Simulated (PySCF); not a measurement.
**C6H9FOSi: density, localisation and related maps**

The calculation's input:

```
{"job": {"kind": "nmr", "xc": "PBE0", "basis": "pcSseg-1"}, "charge": 0, "multiplicity": 1}
C      3.837437     0.552044     0.420079
C      2.534110     0.061888     0.015881
C      1.435125    -0.342171    -0.326526
Si    -0.206012    -0.945819    -0.838058
O     -1.040425     0.203094    -1.733466
C     -2.200563     0.684946    -1.079092
C     -2.065144     0.422630     0.422821
C     -1.471221    -0.967142     0.592792
F     -2.443325    -1.923167     0.314931
H      3.857042     0.781498     1.496881
H      4.095235     1.471908    -0.127599
H      4.621371    -0.194593     0.217318
H     -0.072084    -2.228485    -1.574097
H     -2.314733     1.759276    -1.294370
H     -3.091338     0.165331    -1.475008
H     -3.027149     0.515927     0.952465
H     -1.363137     1.150875     0.864458
H     -1.090364    -1.139551     1.611569
```

Launched as:

```sh
OMP_NUM_THREADS=1 python probes_run.py task.json out
```

Geometry: PBE0-D3(BJ)/def2-SVP.

Theory: PBE0/pcSseg-1, SCF density, gas phase, non-relativistic in PySCF.

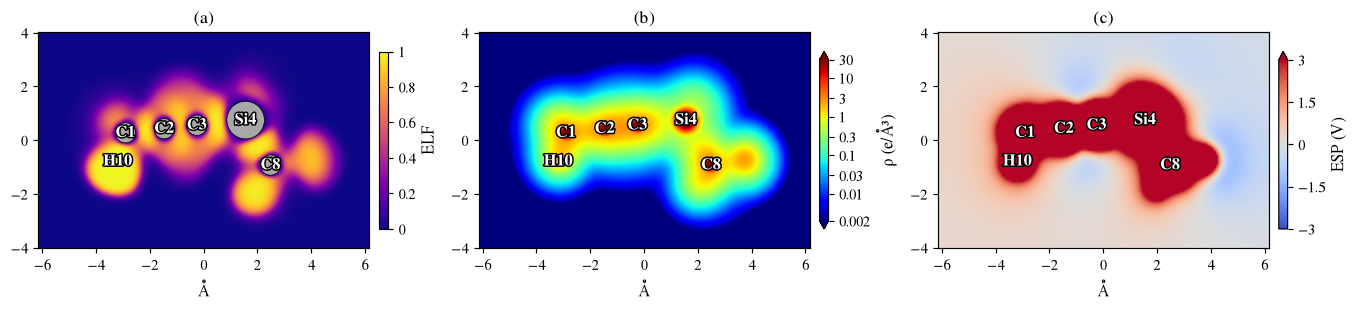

Figure 1. (a) ELF; (b) total electron density; (c) electrostatic potential on the plane of atoms C3, Si4 and C8. Grey discs cover the atomic cores in the ELF map.

Question: What do the fields say about this system?

Answer:
- The section cuts through C, Si and H sites.
- C–C (1.22 Å): ρ at the midpoint is about 2.7 e/Å³; the ELF peaks at about 0.85 between the atoms (a multiple bond).
- C–Si (1.82 Å): the density is about 0.97 e/Å³ at the midpoint; the ELF peaks at about 0.95 between the atoms, as expected for localised, covalent bonding.
- C–H (1.10 Å): the density is about 2 e/Å³ at the midpoint; the ELF climbs to about 1 towards the hydrogen, as it does in any bond to H (a covalent bond by its length).
- C–Si (1.91 Å): the density is about 0.96 e/Å³ at the midpoint; the ELF peaks at about 1 between the atoms (a covalent bond).
- The ELF also peaks beside F9, away from the bonds: lone-pair regions.
- In this plane, outside the dense part of the molecule, the potential is most negative (−1.1 V) near F9, which lies off the plane.

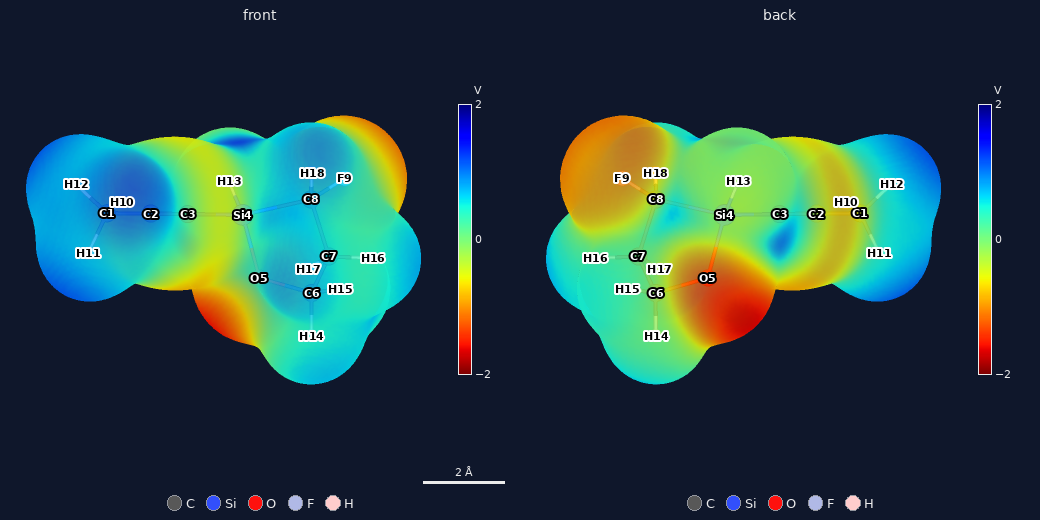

Figure 2. The molecular electrostatic potential painted on the density surface at 0.002 e/bohr³, seen from the front and from behind; red is negative and blue positive.

Question: Which sites attract a positive test charge, and which a negative one?

Answer: A positive charge is drawn to the negative regions and a negative charge to the positive ones. The most negative region (about −1.6 V, or −37 kcal/mol for a unit charge) lies over O5, the most positive (about +1.1 V, or +25 kcal/mol for a unit charge) over Si4, H10, H11 and H12. O5 is a likely acceptor of a hydrogen bond.

Question: What dipole moment does the calculation give?

Answer: Its dipole moment is 3.43 D.

The PBE0/pcSseg-1 NMR shielding run behind this (18 atoms in its input) needed 41 s (wall time) on one thread of AMD EPYC 7R43, with a peak memory of 0.87 GiB. The host was shared, so the time is rough.
